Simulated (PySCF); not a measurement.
Run report: C₅H₁₄Ge, excited-state calculation

- system: C₅H₁₄Ge
- method: TDDFT KT3/6-311G**, vertical, gas phase, core orbitals frozen in the response (PySCF 2.14.0)

The geometry comes from this level: GFN2-xTB. It belongs to a series of runs on one base structure; here: KT3/6-311G**; 3 states; aux def2-universal-jkfit; guess huckel.

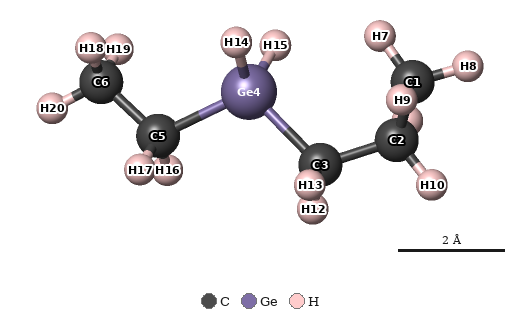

Fig. 1: The input geometry (ball-and-stick view, seen at a tilt; atoms are numbered from 1 in the order of the input). Sticks mark near contacts. Bond lengths as drawn: C–C 1.52 Å, C–Ge 1.98 to 1.99 Å, C–H 1.09 Å and Ge–H 1.51 Å.

**Input**
```
{"job": {"kind": "uv", "xc": "KT3", "basis": "6-311G**", "nstates": 3, "ntriplets": 2, "tda": false, "scf": {"aux": "def2-universal-jkfit", "guess": "huckel"}}, "charge": 0, "multiplicity": 1}
C     -2.875717     0.348314     0.508066
C     -2.373691    -0.334423    -0.754973
C     -1.022641     0.209685    -1.202842
Ge     0.465205    -0.077922     0.083167
C      2.223345     0.023875    -0.831540
C      3.402339    -0.186347     0.108207
H     -2.182030     0.170391     1.329439
H     -3.853566    -0.035438     0.790406
H     -2.956480     1.422224     0.353636
H     -3.103586    -0.193754    -1.557793
H     -2.286775    -1.408300    -0.571986
H     -0.740001    -0.264149    -2.146081
H     -1.109237     1.279222    -1.403994
H      0.437392     0.926342     1.209381
H      0.316382    -1.422183     0.754160
H      2.248702    -0.725709    -1.625125
H      2.312446     0.997243    -1.318811
H      3.398301     0.562748     0.897662
H      3.347510    -1.167555     0.576018
H      4.346956    -0.113585    -0.429122
```

The first line tells a small driver script what to run in PySCF; the rest is the geometry in Å.

Command:
```bash
OMP_NUM_THREADS=1 python <driver script> task.json out
```

**What the program printed**
```
final grid: 144288 points
cycle   1  E = -2283.9866577426  dE =  1.679e-01  |g| = 3.599e+00  |ddm| = 4.415e+00
cycle   2  E = -2273.2518296219  dE =  1.073e+01  |g| = 5.484e+00  |ddm| = 3.767e+01
cycle   3  E = -2286.8843196395  dE = -1.363e+01  |g| = 1.059e+00  |ddm| = 3.750e+01
cycle   4  E = -2287.1034171208  dE = -2.191e-01  |g| = 8.154e-01  |ddm| = 1.890e+00
cycle   5  E = -2287.2556273903  dE = -1.522e-01  |g| = 1.908e-01  |ddm| = 7.360e-01
cycle   6  E = -2287.2620882508  dE = -6.461e-03  |g| = 7.584e-02  |ddm| = 1.889e-01
cycle   7  E = -2287.2635320940  dE = -1.444e-03  |g| = 2.309e-02  |ddm| = 8.025e-02
cycle   8  E = -2287.2636729166  dE = -1.408e-04  |g| = 6.227e-03  |ddm| = 2.384e-02
cycle   9  E = -2287.2636812295  dE = -8.313e-06  |g| = 1.449e-03  |ddm| = 5.578e-03
cycle  10  E = -2287.2636816605  dE = -4.310e-07  |g| = 6.075e-04  |ddm| = 1.732e-03
cycle  11  E = -2287.2636817605  dE = -9.999e-08  |g| = 1.108e-04  |ddm| = 6.227e-04
cycle  12  E = -2287.2636817629  dE = -2.407e-09  |g| = 3.755e-05  |ddm| = 1.000e-04
cycle  13  E = -2287.2636817633  dE = -3.351e-10  |g| = 6.066e-06  |ddm| = 3.195e-05
converged SCF energy = -2287.2636817633

Static polarisability (au): isotropic 89.567, principal 75.493 81.703 111.506

Singlet excitations
state   eV       nm        f      main configurations
  1   7.0878    174.9   0.01074   H->L 0.97
  2   7.1923    172.4   0.00398   H->L+1 0.93
  3   7.4723    165.9   0.00005   H-1->L 0.66, H->L+2 0.33

Triplet excitations (Tamm-Dancoff, eV): 6.6956 6.9603
```

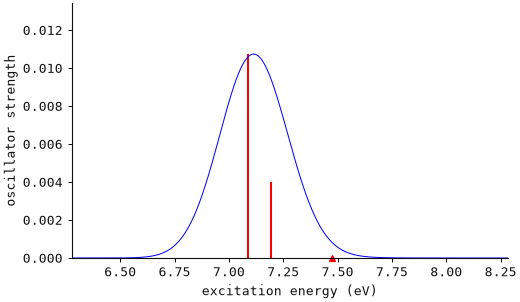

Fig. 2: Computed excitations as sticks (degenerate states added up, dark ones marked on the axis), with a Gaussian envelope of 0.35 eV full width at half maximum, scaled to the tallest. Of the 3 states the lowest lies at 7.09 eV (f = 0.011); the strongest line is at 7.09 eV, or 175 nm (f = 0.011).

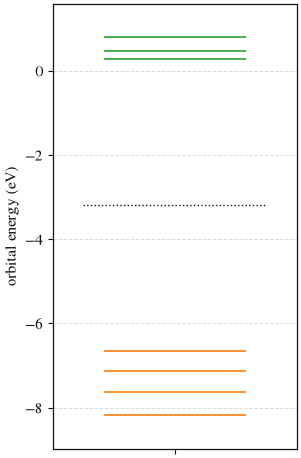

Fig. 3: Orbital energies near the frontier; the dotted line parts filled from empty levels, and levels within 0.02 eV of each other stand side by side. Highest filled −6.67 eV, lowest empty 0.27 eV, 6.94 eV apart.

**Key numbers**

- outcome: converged
- total energy: −2287.263682 hartree
- HOMO: −6.67 eV
- LUMO: 0.27 eV
- dipole moment: 0.79 D
- mean polarisability: 89.57 a.u.
- lowest singlet excitation: 7.09 eV
- hardware: 1 CPU thread, shared host
- wall time: 75 s
- peak memory: 0.82 GiB

Settings noted for this run: KT3/6-311G**; 3 states; aux def2-universal-jkfit; guess huckel. Spin–orbit coupling is left out, which matters for the heavy atoms.

Hardware: one thread of Arm Neoverse N1. The machine was shared with other jobs.
